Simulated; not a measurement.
# Band structure of arsenene, 1 layers

Arsenene, 1 layers, a = 3.610 Å in the plane. These bands were taken from a PBE calculation by the program (a plane-wave cutoff of 420 eV and 12 × 12 × 1 k-points). Zero is the top of the valence band.

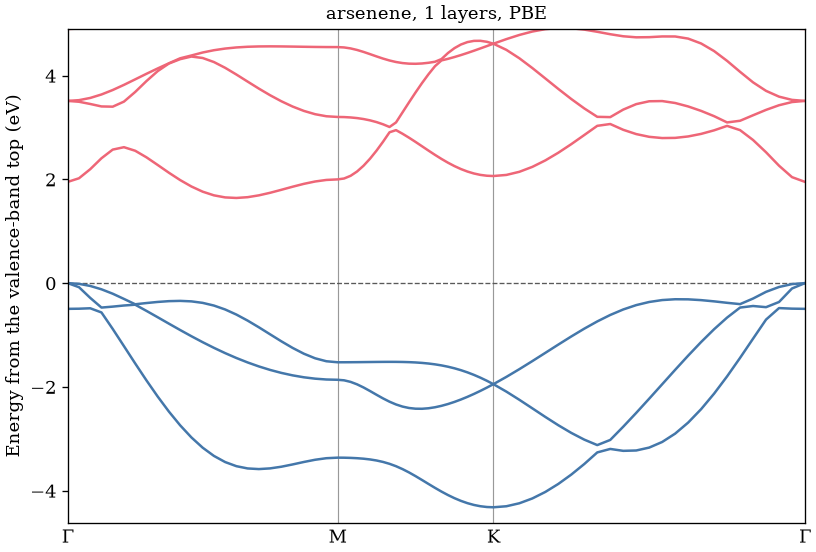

**Where on the path is the highest filled state?** At Γ.

**Where is the bottom of the conduction band?** Between M and Γ (about 37 % of the way from M).

**Is the gap on this path direct, and how large is it?** Indirect, 1.64 eV; the smallest vertical gap is 1.95 eV.

PBE as a rule gives too small a gap, so the measured one is probably larger. The run leaves out spin–orbit coupling, which splits some of these bands by up to a few tenths of an eV.

Run time: 18 s on 2 threads of AMD EPYC 7R43 (Zen 3), shared host (SCF, bands and DOS, PBE, As, 2 atoms, k-mesh 12×12×1, cutoff 420 eV).
